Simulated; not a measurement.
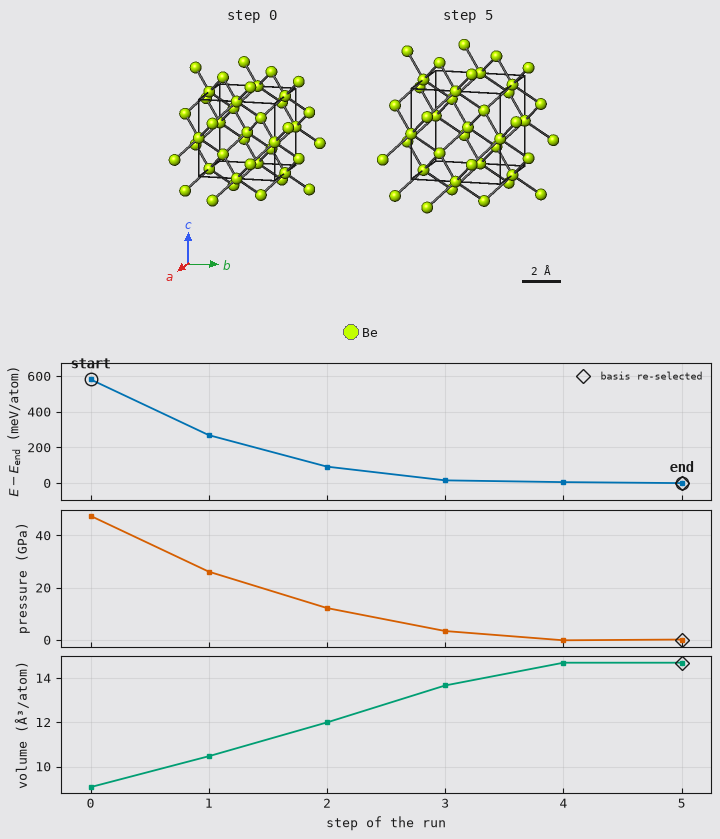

First and last geometry of a relaxation of crystalline Be (built on the diamond_227 type) (coarse preliminary run), with the history of the run. Style: ball-and-stick. Shown: the conventional cell (4 times the calculation's cell), slightly off an axis. Lengths and directions refer to the drawn axes.

Case: diamond type (Fd-3m, No. 227).

These are results of an electronic-structure code, DFT PBE, scalar-relativistic, plane waves, PAW, not measurements.

Input
```yaml
crystal:
  lattice:
    - [0.0, 2.0853858761, 2.0853858761]
    - [2.0853858761, 0.0, 2.0853858761]
    - [2.0853858761, 2.0853858761, 0.0]
  atoms:
    - { symbol: Be, position: [0.5, 0.5, 0.5] }
    - { symbol: Be, position: [0.75, 0.75, 0.75] }
basis:
  ecutwfc: 420
kpoints:
  mp_grid: { grid: [8, 8, 8] }
hamiltonian:
  xc: pbe
scf:
  occupations: { method: gaussian, width: 0.1 }
  lower_state_search: "off"
output:
  forces: true
  stress: true
  eigenvalues: true
relax:
  adjacent_minimum: "off"
  f_tol: 0.04
  max_steps: 70
  cell: { stress_tol: 0.4 }
```

### Read the history and describe the run.

It converged. The energy falls by 581 meV per atom in 4 accepted moves (5 points after the start). All forces vanish by symmetry, so only the cell relaxes. Pressure: 47.46 GPa at the start and 0.17 GPa at the end. At 1 point the geometry stayed and the basis and grid were re-selected for the new cell (energy shift of 5.5 meV per atom at most each time). The atoms keep their places relative to the cell (all moves are under 0.005 Å). Cell: a = b = c 4.171 → 4.898 Å (+17.4 %). Volume +62.0 %. Among the contacts that change: Be1–Be2 1.806 → 2.121 Å. The space group stays Fd-3m (No. 227). The run took roughly 2.9 core-seconds on a shared host.

| step | E − E(0), meV/atom | pressure, GPa | volume, Å³/atom | note |
| --- | --- | --- | --- | --- |
| 0 | 0.00 | 47.46 | 9.069 |  |
| 1 | -312.41 | 26.12 | 10.465 |  |
| 2 | -489.10 | 12.21 | 11.993 |  |
| 3 | -566.00 | 3.42 | 13.663 |  |
| 4 | -575.88 | -0.12 | 14.691 |  |
| 5 | -581.39 | 0.17 | 14.691 | same geometry, new basis |
